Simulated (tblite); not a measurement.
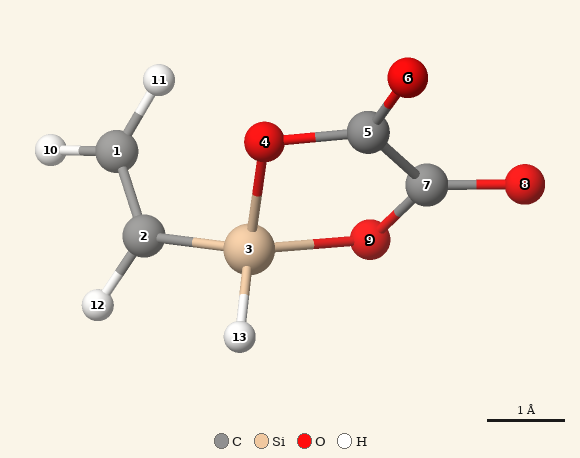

This is the input geometry for a relaxation of C$_{4}$H$_{4}$O$_{4}$Si. A ball-and-stick model, seen at a tilt.

These are results of GFN2-xTB geometry optimisation, gas phase (tblite), not measurements.

```xyz
13

C    -2.4444    0.3917   -0.2895
C    -1.7851   -0.6118    0.2328
Si    0.0231   -0.6922    0.4805
O     0.7328    0.8555    0.9343
C     1.9333    0.8778    0.2772
O     2.8587    1.6976    0.6002
C     2.0456   -0.0457   -0.7968
O     3.0908   -0.1630   -1.5286
O     0.9385   -0.8437   -0.9889
H    -3.5528    0.3606   -0.3928
H    -1.9079    1.2878   -0.6318
H    -2.3900   -1.4816    0.5644
H     0.4530   -1.6325    1.5213
```

### What does the optimiser find from here?

After 113 geometry steps the energy has fallen by 114.7 kJ/mol. The largest move after the best rigid fit is that of H12, 0.84 Å. By element the largest moves are H 0.84 Å, O 0.72 Å, C 0.25 Å, Si 0.21 Å. Some distances before and after: C5–C7 1.421 → 1.543 Å, Si3–O4 1.762 → 1.664 Å, C5–O6 1.278 → 1.190 Å, Si3–O9 1.738 → 1.666 Å. Bond angles that change, for instance: Si3–O4–C5 104.1° → 113.5°, Si3–O9–C7 104.8° → 113.5°, C2–Si3–H13 114.5° → 121.8°. Among other motions, torsion angles change about C2–Si3 by about 35°, Si3–O9 by about 25°, Si3–O4 by about 25°. The run took 0.75 s on 1 thread of Arm Neoverse V1, on a shared host.

History of the run:

```csv
step,"E − E(0), kJ/mol"
0,0.00
1,-32.00
2,-85.17
3,-92.23
4,-95.82
5,-97.94
6,-100.34
7,-101.52
8,-102.81
9,-103.42
10,-103.86
15,-107.01
21,-109.02
26,-110.45
32,-111.79
37,-113.13
43,-113.77
48,-113.85
53,-113.87
59,-113.89
64,-113.90
70,-113.93
75,-113.97
80,-113.99
86,-114.02
91,-114.21
97,-114.40
102,-114.66
108,-114.69
113,-114.70
```

Final geometry:

```xyz
13

C    -2.3318    0.5197   -0.1352
C    -1.6806   -0.6282    0.0113
Si    0.0670   -0.7828    0.6668
O     0.7283    0.7222    0.9240
C     1.7713    0.9882    0.1353
O     2.3894    2.0050    0.1547
C     2.0362   -0.2155   -0.7938
O     2.8964   -0.2895   -1.6124
O     1.1442   -1.1764   -0.5421
H    -3.3415    0.5588   -0.5126
H    -1.8801    1.4649    0.1189
H    -2.1848   -1.5510   -0.2439
H     0.3817   -1.6149    1.8113
```

The end point in the same view:

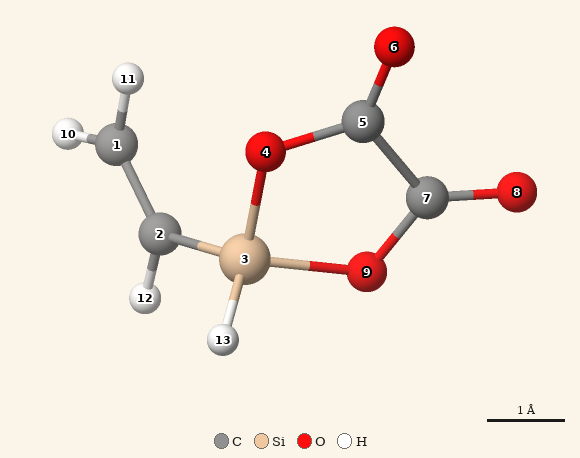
